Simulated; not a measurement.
# TiGe6Mo2: properties of a relaxed candidate, part 2 of 4

This session takes a relaxed cell of TiGe6Mo2 and sets out to compute bands, density of states and charges, tighten the relaxation, test it by its phonons and repeat the electronic structure at other levels of theory.

DFT PBE, scalar-relativistic, plane waves, PAW.

## 3. Relaxing to 0.001 eV/Å, on the response runs' mesh and smearing

input.yaml reads:

```yaml
crystal:
  lattice:
    - [0.0, 4.1785331, 7.0951981]
    - [2.373548, 0.0, 7.0951981]
    - [2.373548, 4.1785331, 0.0]
  atoms:
    - { symbol: Ti, position: [0.0, 0.0, 0.0] }
    - { symbol: Ge, position: [0.662223, 0.337777, 0.662223] }
    - { symbol: Ge, position: [0.994783, 0.670405, 0.329595] }
    - { symbol: Ge, position: [0.329595, 0.005217, 0.994783] }
    - { symbol: Ge, position: [0.337777, 0.662223, 0.337777] }
    - { symbol: Ge, position: [0.670405, 0.994783, 0.005217] }
    - { symbol: Ge, position: [0.005217, 0.329595, 0.670405] }
    - { symbol: Mo, position: [0.332726, 0.332726, 0.667274] }
    - { symbol: Mo, position: [0.667274, 0.667274, 0.332726] }
basis:
  ecutwfc: 420
kpoints:
  mp_grid: { grid: [10, 10, 10] }
hamiltonian:
  xc: pbe
scf:
  occupations: { method: fermi_dirac, width: 0.15 }
output:
  forces: true
  stress: true
  eigenvalues: true
  write_density: true
  write_potential: true
  elf: true
  volumetric_format: npy
relax:
  adjacent_minimum: "off"
  f_tol: 0.001
  max_steps: 60
  cell: { stress_tol: 0.01 }
```

Command:

```bash
> dft run input.yaml --threads 4 --pin off --max-ram 8192MiB --backend cpu --events-out ev --progress --plain --runs-dir out
```

Log:

```text
Warning: RAYON_NUM_THREADS=4 ignored (pool sized by the plan → 4); use --threads N
band count auto-derived: 76 (N_el = 124.0; filled up to band 62; 75 by the electrons, moments and atoms)
[... 10 set-up lines as earlier in the session ...]
Crystal: 9 atoms, lattice volume = 140.740 Å³
Basis set: ecut = 420 eV, 2717 PW (Γ), exchange–correlation on 120×108×72 points (8 copies of the dense FFT grid, shifted against one another)
Bands: 76, of which v1, the nominal top of the filled ones, is band 62 counted from 1 (61 counted from 0)
[... 2 set-up lines as earlier in the session ...]
k-points: 171 of 1000
[... 10 set-up lines as earlier in the session ...]
SCF iter   1: F=—  HF=-38183.546015 eV  |F-HF|=—  |Δ(HF+E_count)|=         —  Δρ=5.97e-3  dr2=3.81e-2  ethr=1.77e-3  ⟨swp⟩=5.6  Hψ=43354  notcnv=0
preconditioner: auto → Kerker (q_TF=auto, 2.671 Å⁻¹)  [metal: Δε(μ)=0.012 eV  Ē_g=19.161 eV  σ=0.150 eV  W_gap=0.02  n_scr=42 (ndim 8)  ℏωp=31.3 eV  f_vac=0.000  D(μ)=3.40/eV (n_scr^D=26)]
SCF iter   2: F=—  HF=-38183.545055 eV  |F-HF|=—  |Δ(HF+E_count)|=   9.60e-4  Δρ=3.37e-3  dr2=1.33e-2  ethr=3.07e-5  ⟨swp⟩=2.0  Hψ=16357  notcnv=0
SCF iter   3: F=—  HF=-38183.543398 eV  |F-HF|=—  |Δ(HF+E_count)|=   1.66e-3  Δρ=4.83e-4  dr2=6.71e-4  ethr=1.07e-5  ⟨swp⟩=2.0  Hψ=15081  notcnv=0
SCF iter   4: F=—  HF=-38183.543305 eV  |F-HF|=—  |Δ(HF+E_count)|=   9.23e-5  Δρ=1.79e-4  dr2=6.32e-5  ethr=5.41e-7  ⟨swp⟩=2.1  Hψ=20163  notcnv=0
SCF iter   5: F=—  HF=-38183.543304 eV  |F-HF|=—  |Δ(HF+E_count)|=   1.53e-6  Δρ=7.72e-5  dr2=1.45e-5  ethr=5.10e-8  ⟨swp⟩=2.0  Hψ=21267  notcnv=0
SCF iter   6: F=—  HF=-38183.543302 eV  |F-HF|=—  |Δ(HF+E_count)|=   1.28e-6  Δρ=1.55e-5  dr2=5.90e-7  ethr=1.17e-8  ⟨swp⟩=2.0  Hψ=15194  notcnv=0
SCF iter   7: F=-38183.543302 eV  HF=-38183.543302 eV  |F-HF|=4.08e-8  |Δ(HF+E_count)|=   2.52e-8  Δρ=4.21e-6  dr2=5.39e-8  ethr=8.06e-11  ⟨swp⟩=8.2  Hψ=76373  notcnv=0
SCF 1 converged in 7 iterations: F = -38183.543302 eV  dr2 = 5.39e-8
relax step   1: F+E_penalty+E_count = -38183.54330238 eV  Δ(F+E_penalty+E_count) = +0.000e0 eV  max|allowed force component| = 2.220e-2 eV/Å  Δτ_max = 0.0000 Å  P = +0.180 GPa  Ω = 140.740 Å³  (7 SCF iters, dr2 threshold 1.00e-7 eV, accepted)
Crystal: 9 atoms, lattice volume = 141.013 Å³
Initial density: handed on by an earlier stage of this run
Initial wavefunctions: those handed on with the density
iter 1 solved again at ethr=1.27e-6 eV; its pass at ethr=3.10e-3 eV (dr2=1.58e-3 eV) is discarded
SCF iter   1: F=—  HF=-38183.543447 eV  |F-HF|=—  |Δ(HF+E_count)|=         —  Δρ=7.82e-4  dr2=1.59e-3  ethr=1.27e-6  ⟨swp⟩=2.0  Hψ=51568  notcnv=0
preconditioner: auto → Kerker (q_TF=auto, 2.670 Å⁻¹)  [metal: Δε(μ)=0.008 eV  Ē_g=19.140 eV  σ=0.150 eV  W_gap=0.01  n_scr=42 (ndim 8)  ℏωp=31.3 eV  f_vac=0.000  D(μ)=3.49/eV (n_scr^D=26)]
SCF iter   2: F=—  HF=-38183.543344 eV  |F-HF|=—  |Δ(HF+E_count)|=   1.03e-4  Δρ=4.45e-4  dr2=5.20e-4  ethr=1.27e-6  ⟨swp⟩=1.0  Hψ=12996  notcnv=0
SCF iter   3: F=—  HF=-38183.543291 eV  |F-HF|=—  |Δ(HF+E_count)|=   5.24e-5  Δρ=4.78e-5  dr2=4.88e-6  ethr=4.19e-7  ⟨swp⟩=1.3  Hψ=13057  notcnv=0
SCF iter   4: F=—  HF=-38183.543334 eV  |F-HF|=—  |Δ(HF+E_count)|=   4.22e-5  Δρ=1.80e-5  dr2=6.96e-7  ethr=3.93e-9  ⟨swp⟩=2.0  Hψ=20423  notcnv=0
iter 5 did not close the SCF: its close was put off for the readings that it lacked (scf_convergence_deferred on its scf_iter line)
SCF iter   5: F=-38183.543333 eV  HF=-38183.543333 eV  |F-HF|=2.59e-7  |Δ(HF+E_count)|=   4.59e-7  Δρ=7.51e-6  dr2=3.04e-7  ethr=5.61e-10  ⟨swp⟩=2.0  Hψ=18878  notcnv=0
SCF iter   6: F=-38183.543333 eV  HF=-38183.543333 eV  |F-HF|=1.38e-8  |Δ(HF+E_count)|=   3.77e-8  Δρ=1.63e-6  dr2=1.51e-8  ethr=2.45e-10  ⟨swp⟩=6.1  Hψ=72955  notcnv=0
SCF 2 converged in 6 iterations: F = -38183.543333 eV  dr2 = 1.51e-8
relax step   2: F+E_penalty+E_count = -38183.54333309 eV  Δ(F+E_penalty+E_count) = -3.071e-5 eV  max|allowed force component| = 3.877e-2 eV/Å  Δτ_max = 0.0047 Å  P = -0.098 GPa  Ω = 141.013 Å³  energy of the carried Pulay correction = -6.908e-5 eV  (6 SCF iters, dr2 threshold 3.12e-7 eV, accepted)
Crystal: 9 atoms, lattice volume = 140.914 Å³
iter 1 solved again at ethr=2.09e-7 eV; its pass at ethr=3.10e-3 eV (dr2=2.59e-4 eV) is discarded
SCF iter   1: F=—  HF=-38183.543600 eV  |F-HF|=—  |Δ(HF+E_count)|=         —  Δρ=3.55e-4  dr2=2.60e-4  ethr=2.09e-7  ⟨swp⟩=2.0  Hψ=51311  notcnv=0
preconditioner: auto → Kerker (q_TF=auto, 2.671 Å⁻¹)  [metal: Δε(μ)=0.008 eV  Ē_g=19.140 eV  σ=0.150 eV  W_gap=0.01  n_scr=42 (ndim 8)  ℏωp=31.3 eV  f_vac=0.000  D(μ)=3.47/eV (n_scr^D=26)]
SCF iter   2: F=—  HF=-38183.543589 eV  |F-HF|=—  |Δ(HF+E_count)|=   1.11e-5  Δρ=2.06e-4  dr2=8.70e-5  ethr=2.09e-7  ⟨swp⟩=1.0  Hψ=12996  notcnv=0
SCF iter   3: F=—  HF=-38183.543614 eV  |F-HF|=—  |Δ(HF+E_count)|=   2.50e-5  Δρ=2.59e-5  dr2=2.22e-6  ethr=7.02e-8  ⟨swp⟩=1.7  Hψ=13138  notcnv=0
SCF iter   4: F=—  HF=-38183.543614 eV  |F-HF|=—  |Δ(HF+E_count)|=   3.72e-7  Δρ=1.01e-5  dr2=3.29e-7  ethr=1.79e-9  ⟨swp⟩=2.0  Hψ=20095  notcnv=0
SCF iter   5: F=—  HF=-38183.543614 eV  |F-HF|=—  |Δ(HF+E_count)|=   1.84e-7  Δρ=4.32e-6  dr2=1.31e-7  ethr=2.65e-10  ⟨swp⟩=2.0  Hψ=18644  notcnv=0
SCF iter   6: F=-38183.543614 eV  HF=-38183.543614 eV  |F-HF|=2.21e-9  |Δ(HF+E_count)|=   1.68e-8  Δρ=1.15e-6  dr2=2.96e-9  ethr=7.76e-11  ⟨swp⟩=7.1  Hψ=62973  notcnv=0
SCF 3 converged in 6 iterations: F = -38183.543614 eV  dr2 = 2.96e-9
relax step   3: F+E_penalty+E_count = -38183.54361357 eV  Δ(F+E_penalty+E_count) = -2.805e-4 eV  max|allowed force component| = 2.951e-3 eV/Å  Δτ_max = 0.0029 Å  P = -0.003 GPa  Ω = 140.914 Å³  energy of the carried Pulay correction = -4.425e-5 eV  (6 SCF iters, dr2 threshold 9.62e-8 eV, accepted)
[... 11 lines left out ...]
relax step   4: F+E_penalty+E_count = -38183.54361523 eV  Δ(F+E_penalty+E_count) = -1.657e-6 eV  max|allowed force component| = 1.104e-3 eV/Å  Δτ_max = 0.0002 Å  P = -0.000 GPa  Ω = 140.911 Å³  energy of the carried Pulay correction = -4.343e-5 eV  (6 SCF iters, dr2 threshold 5.44e-10 eV, accepted)
[... 16 lines left out ...]
relax step   5: F+E_penalty+E_count = -38183.54361554 eV  Δ(F+E_penalty+E_count) = -3.109e-7 eV  max|allowed force component| = 1.047e-5 eV/Å  Δτ_max = 0.0001 Å  P = -0.000 GPa  Ω = 140.910 Å³  energy of the carried Pulay correction = -4.324e-5 eV  (9 SCF iters, accepted)
Initial wavefunctions: pseudopotential atomic-orbital guess (no wavefunctions were taken with the density)
iter 1 solved again at ethr=1.91e-8 eV; its pass at ethr=3.10e-3 eV (dr2=2.37e-5 eV) is discarded
SCF iter   1: F=—  HF=-38183.542982 eV  |F-HF|=—  |Δ(HF+E_count)|=         —  Δρ=4.15e-4  dr2=4.98e-6  ethr=1.91e-8  ⟨swp⟩=3.4  Hψ=71444  notcnv=0
SCF iter   2: F=—  HF=-38183.543493 eV  |F-HF|=—  |Δ(HF+E_count)|=   5.11e-4  Δρ=2.11e-4  dr2=1.29e-6  ethr=4.02e-9  ⟨swp⟩=1.0  Hψ=12998  notcnv=0
SCF iter   3: F=—  HF=-38183.543656 eV  |F-HF|=—  |Δ(HF+E_count)|=   1.62e-4  Δρ=5.98e-7  dr2=4.24e-10  ethr=1.04e-9  ⟨swp⟩=1.0  Hψ=12997  notcnv=0
SCF iter   4: F=—  HF=-38183.543656 eV  |F-HF|=—  |Δ(HF+E_count)|=   1.16e-9  Δρ=2.19e-7  dr2=5.00e-11  ethr=1.00e-12  ⟨swp⟩=2.0  Hψ=23422  notcnv=0
SCF iter   5: F=—  HF=-38183.543656 eV  |F-HF|=—  |Δ(HF+E_count)|=  2.91e-11  Δρ=1.05e-7  dr2=1.72e-11  ethr=1.00e-12  ⟨swp⟩=1.0  Hψ=12996  notcnv=0
iter 6 did not close the SCF: its close was put off for the readings that it lacked (scf_convergence_deferred on its scf_iter line)
SCF iter   6: F=-38183.543656 eV  HF=-38183.543656 eV  |F-HF|=0.00e0  |Δ(HF+E_count)|=  7.28e-12  Δρ=3.46e-8  dr2=2.12e-12  ethr=1.00e-12  ⟨swp⟩=1.0  Hψ=12996  notcnv=0
iter 7 did not close the SCF: its close was put off for the readings that it lacked (scf_convergence_deferred on its scf_iter line)
SCF iter   7: F=-38183.543656 eV  HF=-38183.543656 eV  |F-HF|=7.28e-12  |Δ(HF+E_count)|=  1.46e-11  Δρ=5.03e-9  dr2=4.90e-14  ethr=1.00e-12  ⟨swp⟩=1.0  Hψ=12996  notcnv=0
iter 8 did not close the SCF: its close was put off for the readings that it lacked (scf_convergence_deferred on its scf_iter line)
SCF iter   8: F=-38183.543656 eV  HF=-38183.543656 eV  |F-HF|=0.00e0  |Δ(HF+E_count)|=  1.46e-11  Δρ=9.71e-10  dr2=1.28e-15  ethr=1.00e-12  ⟨swp⟩=1.0  Hψ=12996  notcnv=0
iter 9 did not close the SCF: its close was put off for the readings that it lacked (scf_convergence_deferred on its scf_iter line)
SCF iter   9: F=-38183.543656 eV  HF=-38183.543656 eV  |F-HF|=7.28e-12  |Δ(HF+E_count)|=    0.00e0  Δρ=5.21e-10  dr2=4.95e-16  ethr=1.00e-12  ⟨swp⟩=1.0  Hψ=12996  notcnv=0
SCF iter  10: F=-38183.543656 eV  HF=-38183.543656 eV  |F-HF|=7.28e-12  |Δ(HF+E_count)|=  7.28e-12  Δρ=1.84e-10  dr2=9.92e-17  ethr=1.00e-12  ⟨swp⟩=1.2  Hψ=26874  notcnv=0
SCF 6 converged in 10 iterations: F = -38183.543656 eV  dr2 = 9.92e-17
relax step   6: F+E_penalty+E_count = -38183.54365572 eV  Δ(F+E_penalty+E_count) = -4.018e-5 eV  max|allowed force component| = 1.636e-5 eV/Å  Δτ_max = 0.0000 Å  P = -0.000 GPa  Ω = 140.910 Å³  stress off target by 3.37e-4 GPa  SCF on the basis re-selected at this cell (its energy is not comparable with the rows above)  (10 SCF iters)
basis re-selected at this cell: Δ(F+E_penalty+E_count) = -4.018e-5 eV, ΔP = -0.000 GPa vs the last step (what re-selecting the basis moved, of the pressure what is left beyond the Pulay correction that the steps carried, after the strain that the cell walked since its last selection, with what the two solves' SCF thresholds leave and, on support functions, any second-order correction that the steps lacked; it is no measure of the basis error at this ecutwfc). This SCF's stress stands 3.37e-4 GPa from its target on what of the cell is left free (relax.cell.stress_tol is 1.00e-2 GPa) and its largest allowed force component is 1.64e-5 eV/Å (relax.f_tol is 1.00e-3 eV/Å): within both
SCF converged after 10 iterations
Free energy (F): -38183.543656 eV
Harris-Foulkes:  -38183.543656 eV  (|F-HF|=7.28e-12)
Internal energy: -38183.283667 eV  (E = F + TS)
E sigma→0 (E₀):  -38183.413661 eV
Entropy (-TS):   -0.259989 eV (-28.888 meV/atom)
Fermi energy:    15.407885 eV
--- Per-component energies (eV) ---
  E_band       = -699.057199
  E_kinetic    = 1830.244891
  E_local      = -14251.707925  (includes V_loc(G=0)·N_el)
  E_nonlocal   = 2804.881525
  E_hartree    = 6113.297844
  E_xc         = -923.408229
  E_vxc        = -975.473301  (∫ρ·V_xc dr)
  E_paw        = -19568.597454  (= ΣΔE_a)
  E_vpaw       = -2333.600271  (= ΣTr[D̂ρ^β])
  E_aug_tail   = 0.002194  (compensation charges beyond the density's cutoff)
  E_ewald      = -14187.996513
  E_smearing   = -0.259989  (= −TS)
  E_closure    = -0.000000  (closes the sum)
  Σ components = -38183.543656   (vs F -38183.543656, Δ=0.00e0)
--- Forces (eV/Å), atoms counted from 1 ---
  atom   1  Ti     0.00000000     0.00000000    -0.00000000
  atom   2  Ge    -0.00000000     0.00001418     0.00000000
  atom   3  Ge    -0.00000000     0.00001636    -0.00001298
  atom   4  Ge    -0.00000000     0.00001636     0.00001298
  atom   5  Ge     0.00000000    -0.00001418    -0.00000000
  atom   6  Ge     0.00000000    -0.00001636    -0.00001298
  atom   7  Ge     0.00000000    -0.00001636     0.00001298
  atom   8  Mo    -0.00000000     0.00000000    -0.00000469
  atom   9  Mo     0.00000000    -0.00000000     0.00000469
  max |Σ_I F_I| component: 8.67e-19 eV/Å
--- Stress (GPa, compression-positive) ---
       -0.000288       0.000000      -0.000000
        0.000000       0.000047       0.000000
       -0.000000       0.000000      -0.000337
  P = ⅓ Tr σ = -0.0002 GPa (-0.002 kbar)
--- Band table (eV; the first three rows and the last of 171) ---
  k-point 0: bands = ["-45.3972", "-45.3875", "-41.2310", "-19.5475", "-19.5368", "-19.5226", "-19.5077", "-19.4805", "-19.4691", "-17.5784", "-17.5412", "-17.4863", "-9.0517", "-9.0414", "-9.0105", "-9.0053", "-8.9987", "-8.9985", "-8.9975", "-8.9915", "-8.9906", "-8.9682", "-8.9577", "-8.9564", "-8.9477", "-8.9472", "-8.9471", "-8.9460", "-8.9315", "-8.9279", "-8.9235", "-8.9183", "-8.9106", "-8.9094", "-8.8978", "-8.8896", "-8.8843", "-8.8593", "-8.8557", "-8.8553", "-8.8372", "-8.8331", "2.4589", "5.1318", "5.2121", "9.5124", "9.5198", "10.1208", "10.2804", "10.4593", "10.7967", "10.8149", "10.9960", "13.2417", "13.3431", "13.4552", "13.4708", "13.7670", "13.8120", "13.8940", "14.2748", "14.5794", "16.3492", "18.1454", "18.2372", "18.2555", "18.3631", "18.3656", "18.4671", "18.4741", "18.7086", "18.8246", "18.8553", "19.0283", "19.0288", "19.2226"]
  k-point 1: bands = ["-45.3970", "-45.3877", "-41.2310", "-19.5486", "-19.5383", "-19.5223", "-19.5082", "-19.4793", "-19.4684", "-17.5785", "-17.5412", "-17.4866", "-9.0505", "-9.0400", "-9.0110", "-9.0080", "-9.0035", "-9.0013", "-9.0001", "-8.9939", "-8.9867", "-8.9684", "-8.9616", "-8.9568", "-8.9483", "-8.9455", "-8.9436", "-8.9411", "-8.9314", "-8.9298", "-8.9232", "-8.9178", "-8.9122", "-8.9108", "-8.8974", "-8.8887", "-8.8833", "-8.8572", "-8.8562", "-8.8524", "-8.8379", "-8.8333", "2.5577", "5.0306", "5.4658", "8.7562", "8.9455", "9.7866", "10.3266", "10.7755", "11.1874", "11.2370", "11.5883", "13.1425", "13.3698", "13.4277", "13.4889", "13.6524", "13.9552", "13.9988", "14.1827", "14.4130", "16.1121", "17.5763", "17.6423", "17.7221", "17.9405", "18.1291", "18.3857", "18.6073", "18.7123", "19.0700", "19.1479", "19.1781", "19.2959", "19.4171"]
  k-point 2: bands = ["-45.3962", "-45.3884", "-41.2309", "-19.5511", "-19.5423", "-19.5215", "-19.5095", "-19.4763", "-19.4668", "-17.5786", "-17.5410", "-17.4872", "-9.0472", "-9.0366", "-9.0173", "-9.0157", "-9.0097", "-9.0054", "-9.0039", "-8.9995", "-8.9843", "-8.9695", "-8.9642", "-8.9560", "-8.9507", "-8.9451", "-8.9387", "-8.9354", "-8.9322", "-8.9280", "-8.9225", "-8.9176", "-8.9154", "-8.9106", "-8.8967", "-8.8866", "-8.8808", "-8.8575", "-8.8524", "-8.8455", "-8.8395", "-8.8330", "2.8501", "5.0551", "5.8702", "7.7484", "8.1091", "9.2508", "10.3802", "10.8618", "11.5945", "12.1489", "12.2022", "12.9981", "13.3269", "13.4648", "13.6315", "13.8181", "13.9101", "14.0905", "14.1193", "14.3486", "15.5947", "16.7926", "16.9505", "17.3007", "17.5873", "17.7919", "18.1069", "18.3519", "18.8918", "18.9265", "19.3791", "19.4348", "19.6096", "19.7348"]
  k-point 170: bands = ["-45.3972", "-45.3875", "-41.2310", "-19.5481", "-19.5355", "-19.5221", "-19.5083", "-19.4799", "-19.4703", "-17.5784", "-17.5414", "-17.4863", "-9.0428", "-9.0296", "-9.0104", "-9.0083", "-9.0009", "-9.0006", "-8.9933", "-8.9915", "-8.9914", "-8.9692", "-8.9683", "-8.9585", "-8.9572", "-8.9478", "-8.9474", "-8.9426", "-8.9305", "-8.9266", "-8.9185", "-8.9163", "-8.9109", "-8.9107", "-8.8963", "-8.8929", "-8.8788", "-8.8594", "-8.8559", "-8.8534", "-8.8433", "-8.8362", "3.1150", "3.3224", "6.5276", "9.3640", "10.0315", "10.0391", "10.1811", "10.4468", "10.5989", "10.9451", "12.1312", "12.2177", "12.7954", "13.2231", "13.3758", "14.1206", "14.1254", "14.4033", "14.5131", "14.5599", "14.7980", "16.7041", "17.2321", "17.6161", "17.6699", "18.4418", "18.4747", "18.6128", "18.6398", "19.1097", "19.1438", "19.1657", "19.1925", "19.2463"]
--- Relaxed structure (5 steps of the walk, 5 accepted, 1 SCFs on fresh bases) ---
  F+E_penalty+E_count = -38183.54365572 eV   max|allowed force component| = 1.636e-5 eV/Å   (the final SCF, on the basis selected at the relaxed cell)
  cell:  # Å, volume = 140.9105 Å³
    - [1.6432055858765654e-32, 4.18332457729189, 7.096226108760801]
    - [2.373363433104266, 5.08703816357403e-19, 7.096226108760801]
    - [2.373363433104266, 4.18332457729189, 2.995879332454035e-19]
  atoms:
    - { symbol: Ti, position: [-1.671897789567287e-20, -3.65540596610177e-21, 3.65540596610177e-21] }
    - { symbol: Ge, position: [0.6624720217154051, 0.3375279782845947, 0.6624720217154053] }
    - { symbol: Ge, position: [0.9945875829499617, 0.670288428025041, 0.32971157197495904] }
    - { symbol: Ge, position: [0.3297115719749588, 0.005412417050038032, 0.994587582949962] }
    - { symbol: Ge, position: [0.3375279782845948, 0.662472021715405, 0.337527978284595] }
    - { symbol: Ge, position: [0.6702884280250412, 0.9945875829499615, 0.005412417050038476] }
    - { symbol: Ge, position: [0.0054124170500381985, 0.32971157197495865, 0.6702884280250414] }
    - { symbol: Mo, position: [0.3328504956260109, 0.3328504956260111, 0.667149504373989] }
    - { symbol: Mo, position: [0.6671495043739889, 0.6671495043739891, 0.332850495626011] }
```

It took 3.5 min on 4 threads of Arm Neoverse V1, shared host; peak memory 1.6 GiB.

Step by step:

| step | energy from step 1 (eV/cell) | largest force component (eV/Å) | pressure (GPa) | volume (Å³) |
| --- | --- | --- | --- | --- |
| 1 | 0.0000 | 0.0222 | 0.18 | 140.74 |
| 2 | 0.0000 | 0.0388 | -0.10 | 141.01 |
| 3 | -0.0003 | 0.0030 | 0.00 | 140.91 |
| 4 | -0.0003 | 0.0011 | 0.00 | 140.91 |
| 5 | -0.0003 | 0.0000 | 0.00 | 140.91 |
| 6 | -0.0004 | 0.0000 | 0.00 | 140.91 |

Step 1 is the start. Step 6 repeats the geometry before it on a plane-wave basis chosen anew for that cell, so its energy need not be comparable with the rows above.

Lengths and angles in the start's conventional setting:

|  | before | after | change |
| --- | --- | --- | --- |
| a (Å) | 4.747 | 4.747 | 0.0 % |
| b (Å) | 8.357 | 8.367 | +0.1 % |
| c (Å) | 14.190 | 14.192 | 0.0 % |
| volume (Å³/atom) | 15.64 | 15.66 | +0.1 % |
| shortest distance (Å) | 2.709 | 2.710 | 0.0 % |
| space group (0.01 Å) | Fmmm | Fmmm | same |

The run keeps the 8 symmetry operations of the start, so it could not have lowered the symmetry.

Axes a, b and c in the maps are those of this run's conventional cell (a, b, c = 4.747, 8.367, 14.192 Å).

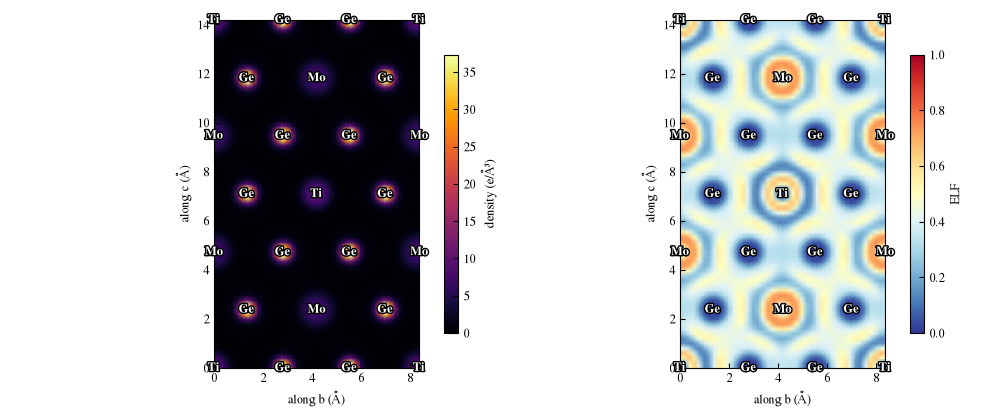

Density (left) and ELF (right) in a lattice plane of the grid's cell (edges 8.37 and 14.19 Å, at 0.000 of the third edge), which holds Ti and Ge and Mo. Only atoms in the plane are labelled; the density scale stops at 37.34 e/Å³. Both are smooth fields of the valence electrons: close to the nuclei they are not physical.

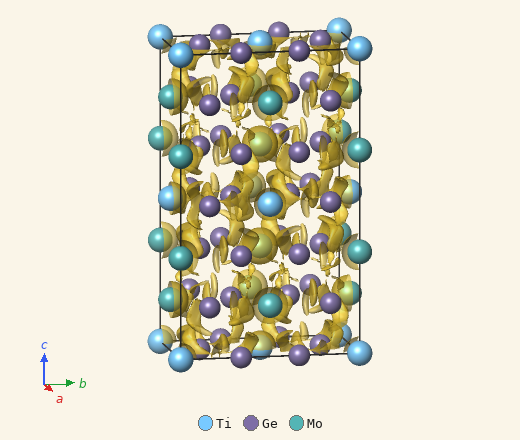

Surface of ELF = 0.49, drawn in one cell.

Maxima of ELF outside the ion cores: 0.57 on the Ge–Ti line, 1.2 Å from Ge; 0.55 beside Ge, off the lines to its neighbours, 1.3 Å from Ge; 0.54 on the Ge–Mo line, 1.2 Å from Ge.

[end of part 2 of 4]
